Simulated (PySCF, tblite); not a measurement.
# SiAsH₅: metal-cation adducts, NMR shifts

What do calculations give for the metal-cation adducts, NMR shifts of SiAsH₅ (`[SiH3][AsH2]`)?

Programs: tblite 0.8.0 and PySCF 2.14.0, with routines of our own; each step states its level. All values are computed. Atoms count from 0.

## Step 1: The starting structure

7 atoms, charge 0, multiplicity 1; geometry from: start built from the parent or by distance geometry.

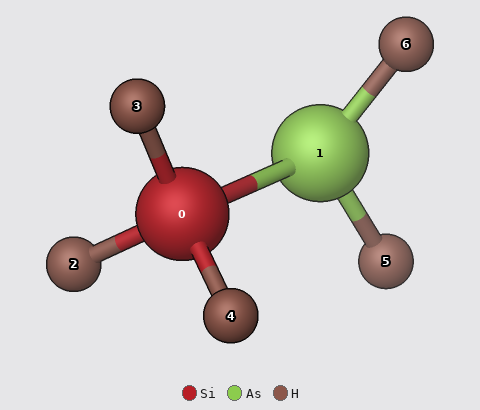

The starting geometry (silicon red, arsenic green, hydrogen brown).

## Step 2: Relaxing the molecule with GFN2-xTB

Job settings and geometry (Å):

```
{"job": {"kind": "relax", "xc": "GFN2-xTB", "basis": "xTB"}, "charge": 0, "multiplicity": 1}
Si    -0.935400     0.121400    -0.015400
As     1.301300    -0.143400    -0.309400
H     -1.594200    -0.729600    -1.023200
H     -1.374100     1.539600    -0.275600
H     -1.409700    -0.342200     1.323800
H      1.857800    -1.518000     0.153400
H      2.160900     1.082100     0.092300
```

Launch:

```
OMP_NUM_THREADS=1 python redox_run.py task.json out
```

The driver reads the jobs from task.json and runs them one after another.

Output:

```text
step      E/eV     max force
  0    -179.54774    2.671
  1    -179.71405    2.430
  2    -180.24040    1.647
  3    -180.36372    1.705
  4    -180.45770    0.986
  5    -180.53606    0.604
  6    -180.56262    0.701
  7    -180.57856    0.584
  8    -180.59339    0.304
  9    -180.60090    0.393
 10    -180.61051    0.415
 11    -180.62230    0.357
 12    -180.63238    0.417
 13    -180.64384    0.480
 14    -180.65483    0.394
 15    -180.66096    0.224
 16    -180.66326    0.154
 17    -180.66436    0.153
 18    -180.66601    0.161
 19    -180.66780    0.190
 20    -180.66935    0.130
 21    -180.67010    0.072
 22    -180.67037    0.047
 23    -180.67050    0.047
 24    -180.67069    0.062
 25    -180.67094    0.067
 26    -180.67119    0.051
 27    -180.67132    0.026
 28    -180.67136    0.016
 29    -180.67139    0.017
 30    -180.67144    0.029
 31    -180.67152    0.042
 32    -180.67164    0.046
 33    -180.67174    0.035
 34    -180.67181    0.026
 35    -180.67188    0.034
 36    -180.67200    0.044
 37    -180.67226    0.071
 38    -180.67279    0.113
 39    -180.67365    0.146
 40    -180.67468    0.131
 41    -180.67571    0.057
 42    -180.67600    0.031
 43    -180.67607    0.034
 44    -180.67613    0.026
 45    -180.67620    0.026
 46    -180.67627    0.024
 47    -180.67635    0.025
 48    -180.67640    0.018
 49    -180.67644    0.016
 50    -180.67646    0.016
 51    -180.67649    0.020
 52    -180.67650    0.016
 53    -180.67652    0.014
 54    -180.67655    0.019
 55    -180.67658    0.024
 56    -180.67661    0.020
 57    -180.67662    0.009
```

Relaxation path: (not every step is listed)

```csv
step,energy from step 0 (eV),largest force (eV/Å)
0,0.0000,2.6708
1,-0.1663,2.4297
2,-0.6927,1.6470
3,-0.8160,1.7047
4,-0.9100,0.9859
5,-0.9883,0.6042
6,-1.0149,0.7012
7,-1.0308,0.5842
8,-1.0456,0.3040
12,-1.0846,0.4165
16,-1.1155,0.1544
20,-1.1216,0.1305
24,-1.1230,0.0619
28,-1.1236,0.0158
32,-1.1239,0.0462
36,-1.1243,0.0444
40,-1.1269,0.1311
44,-1.1284,0.0260
48,-1.1287,0.0182
52,-1.1288,0.0163
53,-1.1288,0.0142
54,-1.1288,0.0190
55,-1.1288,0.0235
56,-1.1289,0.0195
57,-1.1289,0.0086
```

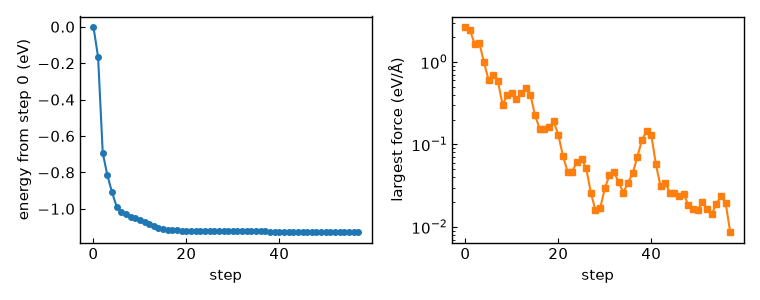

Energy and force, step by step.

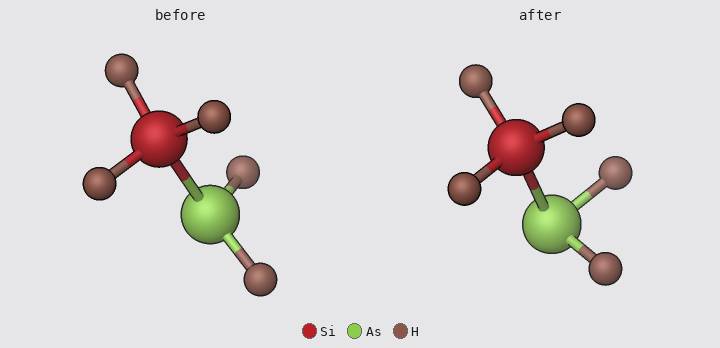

The geometry before (left) and after (right).

Close pairs (by a distance rule), those that changed most:

```csv
bond,before (Å),after (Å),change (Å)
As1–H5,1.554,1.501,-0.052
Si0–As1,2.271,2.323,+0.051
As1–H6,1.550,1.501,-0.049
Si0–H3,1.507,1.469,-0.038
Si0–H4,1.494,1.468,-0.027
Si0–H2,1.474,1.469,-0.005
```

The final coordinates are the input of the step that follows.

## Step 3: Infrared spectrum with GFN2-xTB

Job settings and geometry (Å):

```
{"job": {"kind": "ir", "xc": "GFN2-xTB", "basis": "xTB"}, "charge": 0, "multiplicity": 1}
Si    -0.825807     0.114586    -0.080073
As     1.414618    -0.019160    -0.677558
H     -1.607793    -0.843085    -0.873687
H     -1.335541     1.459953    -0.375307
H     -1.106947    -0.160597     1.333978
H      1.613044    -1.295866     0.086851
H      1.855092     0.753977     0.531641
```

Output:

```text
mode    cm-1     km/mol
  1     112.9      0.07
  2     370.2      2.03
  3     426.6     36.94
  4     434.9     42.73
  5     646.6     73.59
  6     677.0      0.05
  7     785.9    617.18
  8     796.4    142.75
  9     812.9    138.41
 10    1008.6    169.92
 11    1914.2    806.04
 12    1916.7    472.97
 13    2201.7    345.74
 14    2206.0    390.47
 15    2212.8    262.17
ZPE 98.831  H(298)-E 114.377  G(298)-E 26.036 kJ/mol  S 296.30 J/(mol K)
```

Which atoms move in the most intense modes:

```csv
cm⁻¹,km/mol,atoms
786,617.2,"H3 34 %, H2 33 %, H4 24 %"
796,142.8,"H3 45 %, H2 40 %, H4 12 %"
1009,169.9,"H6 49 %, H5 49 %"
1914,806.0,"H6 61 %, H5 37 %"
1917,473.0,"H5 61 %, H6 37 %"
2202,345.7,H2 94 %
2206,390.5,H3 94 %
2213,262.2,H4 95 %
```

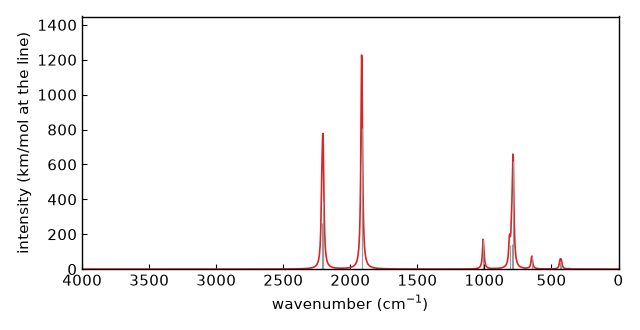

The infrared spectrum from these modes, unscaled. Lines are broadened to a width of 14 cm⁻¹ (Lorentzian).

## Step 4: Optimising the geometry at PBE0-D3(BJ)/def2-SVP

The job, as its differences from that of step 3:

```diff
@@ -1,2 +1,2 @@
-{"job": {"kind": "ir", "xc": "GFN2-xTB", "basis": "xTB"}, "charge": 0, "multiplicity": 1}
+{"job": {"xc": "PBE0", "basis": "def2-SVP", "d3": "d3bj", "grid": 1, "kind": "geom"}, "charge": 0, "multiplicity": 1}
 Si    -0.825807     0.114586    -0.080073
```

Output:

```text
step   0  E = -2527.59939894  max force = 0.011326
step   1  E = -2527.60138869  max force = 0.004621
step   2  E = -2527.60147007  max force = 0.000478
step   3  E = -2527.60147018  max force = 0.000117
optimisation converged
```

It took 6.6 s on 1 thread of Arm Neoverse V1, shared host.

Step by step:

```csv
step,energy from step 0 (eV),largest force component (eV/Å)
0,0.0000,0.5824
1,-0.0541,0.2376
2,-0.0564,0.0246
3,-0.0564,0.0060
```

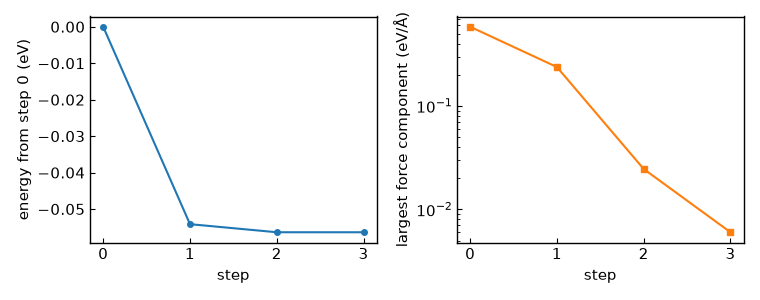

Energy and largest force along the relaxation.

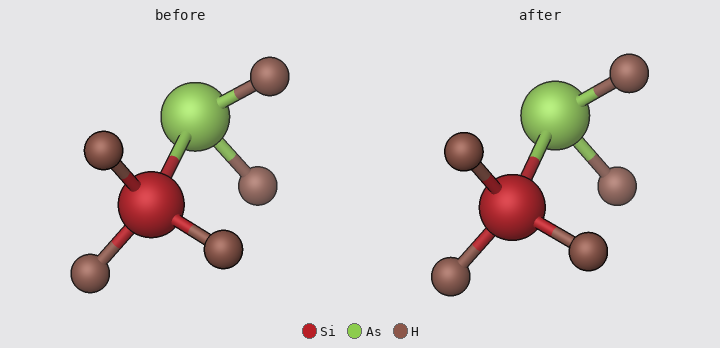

Before and after, at one scale.

Distances of close pairs at the start and the end, largest changes first:

```csv
bond,before (Å),after (Å),change (Å)
Si0–As1,2.323,2.372,+0.050
Si0–H4,1.468,1.494,+0.026
Si0–H3,1.469,1.494,+0.025
Si0–H2,1.469,1.494,+0.025
As1–H5,1.501,1.526,+0.025
As1–H6,1.501,1.526,+0.024
```

The end geometry stands in the next job.

```csv
at the end point,value
point group (found at 0.08 Å tolerance),Cs
"rotational constants (GHz, main isotopes)","47.773, 3.725, 3.718"
dipole moment (D),0.52
```

## Step 5: Harmonic vibrations (SiAsH₅): PBE0-D3(BJ)/def2-SVP

Job settings and geometry (Å):

```
{"job": {"xc": "PBE0", "basis": "def2-SVP", "d3": "d3bj", "grid": 2, "kind": "hessian"}, "charge": 0, "multiplicity": 1}
Si    -0.855210     0.103066    -0.059502
As     1.427776     0.003061    -0.696258
H     -1.614890    -0.886067    -0.882138
H     -1.363412     1.474509    -0.364258
H     -1.083172    -0.190538     1.387594
H      1.634254    -1.315265     0.043507
H      1.859676     0.820732     0.517245
```

Output:

```text
coarse grid: 26104 points
cycle   1  E = -2527.5962287517  dE = -9.494e-01  |g| = 1.605e-01  |ddm| = 2.266e+00
cycle   2  E = -2527.5993275472  dE = -3.099e-03  |g| = 9.378e-02  |ddm| = 3.235e-01
cycle   3  E = -2527.6013682340  dE = -2.041e-03  |g| = 1.564e-02  |ddm| = 1.428e-01
cycle   4  E = -2527.6014602834  dE = -9.205e-05  |g| = 6.857e-03  |ddm| = 3.272e-02
cycle   5  E = -2527.6014699830  dE = -9.700e-06  |g| = 9.360e-04  |ddm| = 9.494e-03
final grid: 51864 points
cycle   6  E = -2527.6014449751  dE = -9.722e-08  |g| = 9.253e-04  |ddm| = 2.506e-03
cycle   7  E = -2527.6014449885  dE = -1.344e-08  |g| = 9.416e-04  |ddm| = 1.811e-03
cycle   8  E = -2527.6014450861  dE = -9.756e-08  |g| = 3.695e-05  |ddm| = 8.542e-04
cycle   9  E = -2527.6014450867  dE = -5.975e-10  |g| = 7.931e-06  |ddm| = 6.388e-05
cycle  10  E = -2527.6014450867  dE = -1.319e-11  |g| = 1.028e-06  |ddm| = 1.504e-05
converged SCF energy = -2527.6014450867

mode    cm-1
  1     155.5
  2     361.8
  3     440.5
  4     459.1
  5     680.3
  6     728.9
  7     883.4
  8     933.1
  9     942.1
 10     991.7
 11    2211.8
 12    2224.4
 13    2225.0
 14    2238.5
 15    2242.2
ZPE 105.978  H(298)-E 120.943  G(298)-E 33.552 kJ/mol  S 293.11 J/(mol K)
```

It took 35 s on 1 thread of Arm Neoverse V1, shared host; peak memory 0.99 GiB.

Zero-point energy 105.98 kJ/mol (xTB gave 98.83).

## Step 6: Single point (SiAsH₅): wB97X-D3(BJ)/def2-TZVP

Geometry: PBE0-D3(BJ)/def2-SVP.

The job, as its differences from that of step 5:

```diff
@@ -1,2 +1,2 @@
-{"job": {"xc": "PBE0", "basis": "def2-SVP", "d3": "d3bj", "grid": 2, "kind": "hessian"}, "charge": 0, "multiplicity": 1}
+{"job": {"kind": "sp", "xc": "wB97X", "basis": "def2-TZVP", "d3": "d3bj", "grid": 2}, "charge": 0, "multiplicity": 1}
 Si    -0.855210     0.103066    -0.059502
```

Output:

```text
coarse grid: 26104 points
cycle   1  E = -2528.3349428011  dE = -1.018e+00  |g| = 3.816e-01  |ddm| = 1.929e+00
cycle   2  E = -2528.3485801956  dE = -1.364e-02  |g| = 2.856e-01  |ddm| = 3.060e-01
cycle   3  E = -2528.3543673674  dE = -5.787e-03  |g| = 2.743e-02  |ddm| = 1.253e-01
cycle   4  E = -2528.3546368376  dE = -2.695e-04  |g| = 1.208e-02  |ddm| = 3.932e-02
cycle   5  E = -2528.3546820055  dE = -4.517e-05  |g| = 1.658e-03  |ddm| = 1.376e-02
cycle   6  E = -2528.3546843198  dE = -2.314e-06  |g| = 5.150e-04  |ddm| = 4.894e-03
final grid: 51864 points
cycle   7  E = -2528.3546921589  dE = -2.287e-07  |g| = 2.431e-04  |ddm| = 1.600e-03
cycle   8  E = -2528.3546921964  dE = -3.751e-08  |g| = 1.680e-04  |ddm| = 6.390e-04
cycle   9  E = -2528.3546922029  dE = -6.524e-09  |g| = 5.567e-05  |ddm| = 1.845e-04
converged SCF energy = -2528.3546922029
```

Run time: 2.4 s. Hardware: 1 thread of Arm Neoverse V1, shared host.

## Step 7: Optimising the geometry with GFN2-xTB

This step treats AgAsH5Si+, `[SiH3][AsH2].[Ag+]`.

Job settings and geometry (Å):

```
{"job": {"kind": "relax", "xc": "GFN2-xTB", "basis": "xTB"}, "charge": 1, "multiplicity": 1}
Si    -0.839000     0.096900    -0.064800
As     1.417000     0.011700    -0.719300
H     -1.597400    -0.893700    -0.878900
H     -1.365900     1.489100    -0.384900
H     -1.086400    -0.194400     1.398900
H      1.623300    -1.317000     0.034700
H      1.860100     0.826600     0.506200
Ag     2.926900     0.413800    -2.995500
```

Output:

```text
step      E/eV     max force
  0    -275.60163    1.631
  1    -275.68037    1.088
  2    -275.78479    0.841
  3    -275.81101    0.798
  4    -275.95925    0.816
  5    -275.97579    0.542
  6    -275.98909    0.218
  7    -275.99126    0.159
  8    -275.99435    0.125
  9    -275.99563    0.095
 10    -275.99659    0.106
 11    -275.99738    0.092
 12    -275.99820    0.085
 13    -275.99877    0.057
 14    -275.99914    0.059
 15    -275.99943    0.051
 16    -275.99972    0.062
 17    -276.00009    0.093
 18    -276.00066    0.113
 19    -276.00133    0.102
 20    -276.00182    0.055
 21    -276.00203    0.033
 22    -276.00216    0.037
 23    -276.00237    0.052
 24    -276.00279    0.084
 25    -276.00348    0.112
 26    -276.00417    0.092
 27    -276.00450    0.046
 28    -276.00462    0.029
 29    -276.00471    0.033
 30    -276.00484    0.040
 31    -276.00497    0.035
 32    -276.00504    0.021
 33    -276.00507    0.016
 34    -276.00509    0.022
 35    -276.00513    0.024
 36    -276.00516    0.017
 37    -276.00517    0.006
```

The steps of the relaxation: (not every step is listed)

```csv
step,energy from step 0 (eV),largest force (eV/Å)
0,0.0000,1.6315
1,-0.0787,1.0879
2,-0.1832,0.8408
3,-0.2094,0.7981
4,-0.3576,0.8157
5,-0.3742,0.5418
6,-0.3875,0.2180
7,-0.3896,0.1586
8,-0.3927,0.1249
10,-0.3950,0.1061
12,-0.3966,0.0853
14,-0.3975,0.0587
16,-0.3981,0.0620
18,-0.3990,0.1133
20,-0.4002,0.0552
22,-0.4005,0.0375
24,-0.4012,0.0842
26,-0.4025,0.0920
28,-0.4030,0.0286
30,-0.4032,0.0399
32,-0.4034,0.0206
33,-0.4034,0.0163
34,-0.4035,0.0217
35,-0.4035,0.0242
36,-0.4035,0.0173
37,-0.4035,0.0064
```

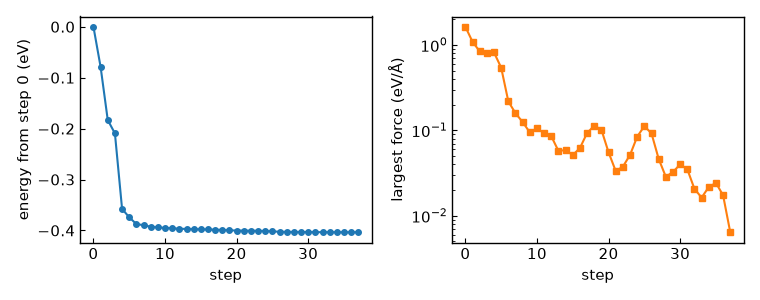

Energy and largest force along the relaxation.

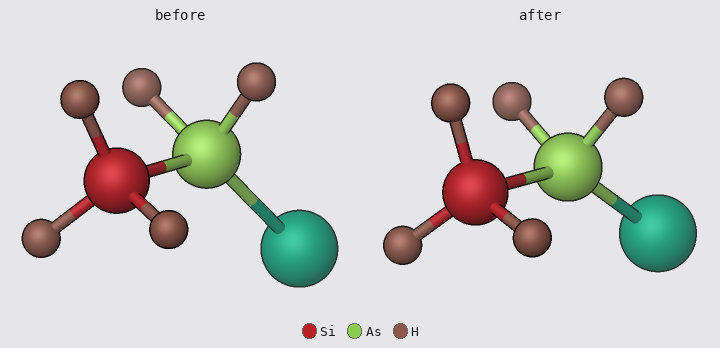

The geometry before (left) and after (right).

Close pairs (by a distance rule), those that changed most:

```csv
bond,before (Å),after (Å),change (Å)
As1–Ag7,2.761,2.475,-0.286
Si0–As1,2.351,2.422,+0.071
As1–H5,1.542,1.488,-0.054
Si0–H3,1.523,1.471,-0.052
As1–H6,1.537,1.487,-0.050
Si0–H4,1.513,1.474,-0.039
Si0–H2,1.490,1.471,-0.019
```

The end geometry stands in the next job.

## Step 8: Vibrational analysis with GFN2-xTB

Job settings and geometry (Å):

```
{"job": {"kind": "ir", "xc": "GFN2-xTB", "basis": "xTB"}, "charge": 1, "multiplicity": 1}
Si    -0.984523     0.119495    -0.067062
As     1.331819     0.044349    -0.768917
H     -1.645547    -0.912423    -0.881018
H     -1.410731     1.496964    -0.357048
H     -0.897612    -0.201609     1.368477
H      1.696424    -1.244958    -0.122675
H      1.911979     0.821818     0.358543
Ag     2.936762     0.309499    -2.633723
```

Output:

```text
mode    cm-1     km/mol
  1      57.6      2.01
  2      72.5      0.72
  3     165.6      2.13
  4     171.1      1.67
  5     297.0     29.86
  6     456.4     28.06
  7     461.3     27.81
  8     623.9    301.01
  9     657.8      8.23
 10     692.3    118.07
 11     700.5    115.48
 12     732.1    345.26
 13     975.0    148.80
 14    1994.0    436.68
 15    2007.3    219.48
 16    2186.7     44.24
 17    2213.3    150.03
 18    2223.8    194.16
ZPE 99.818  H(298)-E 121.333  G(298)-E 13.477 kJ/mol  S 361.75 J/(mol K)
```

The strongest bands and the atoms that carry them (share of the mass-weighted mode):

```csv
cm⁻¹,km/mol,atoms
624,301.0,"H6 41 %, H5 40 %, H4 13 %"
692,118.1,"H3 48 %, H2 45 %"
732,345.3,"H2 30 %, H3 29 %, H4 26 %"
975,148.8,"H5 49 %, H6 49 %"
1994,436.7,"H5 54 %, H6 45 %"
2007,219.5,"H6 54 %, H5 45 %"
2213,150.0,"H2 49 %, H3 25 %, H4 22 %"
2224,194.2,"H3 61 %, H2 35 %"
```

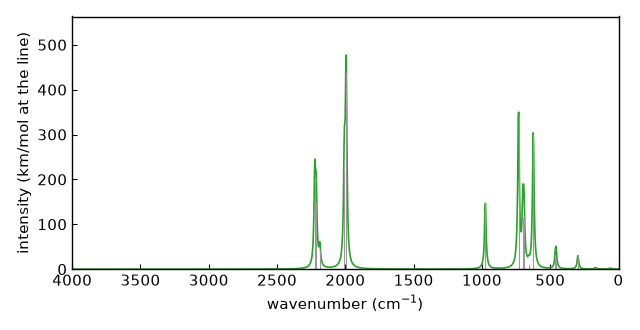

The infrared spectrum from these modes, unscaled. Lines are broadened to a width of 14 cm⁻¹ (Lorentzian).

## Step 9: Optimising the geometry at PBE0-D3(BJ)/def2-SVP

This step treats AgAsH5Si+, `[SiH3][AsH2].[Ag+]`.

The job, as its differences from that of step 8:

```diff
@@ -1,2 +1,2 @@
-{"job": {"kind": "ir", "xc": "GFN2-xTB", "basis": "xTB"}, "charge": 1, "multiplicity": 1}
+{"job": {"xc": "PBE0", "basis": "def2-SVP", "d3": "d3bj", "grid": 1, "kind": "geom"}, "charge": 1, "multiplicity": 1}
 Si    -0.984523     0.119495    -0.067062
```

Output:

```text
step   0  E = -2674.32612522  max force = 0.011453
step   1  E = -2674.32994972  max force = 0.007850
step   2  E = -2674.33180879  max force = 0.001497
step   3  E = -2674.33146371  max force = 0.004857
step   4  E = -2674.33201620  max force = 0.001270
step   5  E = -2674.33200874  max force = 0.001743
step   6  E = -2674.33206039  max force = 0.000466
step   7  E = -2674.33203615  max force = 0.000363
step   8  E = -2674.33205276  max force = 0.000155
step   9  E = -2674.33205799  max force = 0.000165
step  10  E = -2674.33205604  max force = 0.000162
optimisation converged
```

Wall time 54 s (1 thread of Arm Neoverse V1, shared host).

Step by step: (the energy doesn't fall at every step)

```csv
step,energy from step 0 (eV),largest force component (eV/Å)
0,0.0000,0.5889
1,-0.1041,0.4037
2,-0.1547,0.0770
3,-0.1453,0.2498
4,-0.1603,0.0653
5,-0.1601,0.0896
6,-0.1615,0.0240
7,-0.1608,0.0187
8,-0.1613,0.0080
9,-0.1614,0.0085
10,-0.1614,0.0083
```

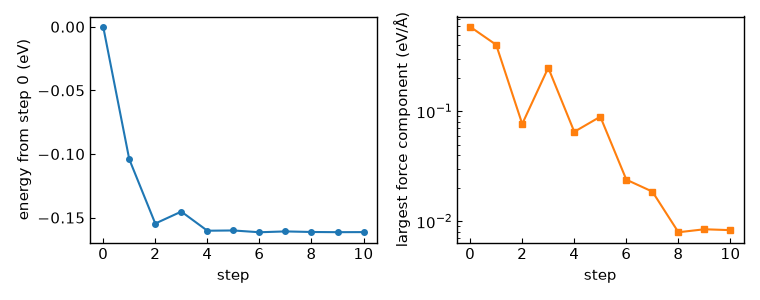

Energy and largest force along the relaxation.

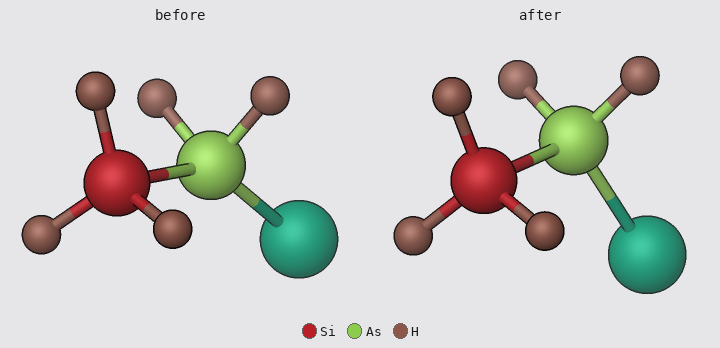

Before and after, at one scale.

Close pairs (by a distance rule), those that changed most:

```csv
bond,before (Å),after (Å),change (Å)
Si0–As1,2.422,2.385,-0.037
As1–H6,1.487,1.505,+0.018
As1–Ag7,2.475,2.492,+0.018
As1–H5,1.488,1.505,+0.018
Si0–H3,1.471,1.485,+0.014
Si0–H2,1.471,1.485,+0.014
Si0–H4,1.474,1.484,+0.010
```

The final coordinates are the input of the step that follows.

```csv
at the end point,value
point group (found at 0.08 Å tolerance),Cs
"rotational constants (GHz, main isotopes)","7.000, 0.947, 0.851"
```

(Continued in part 2 of 4.)
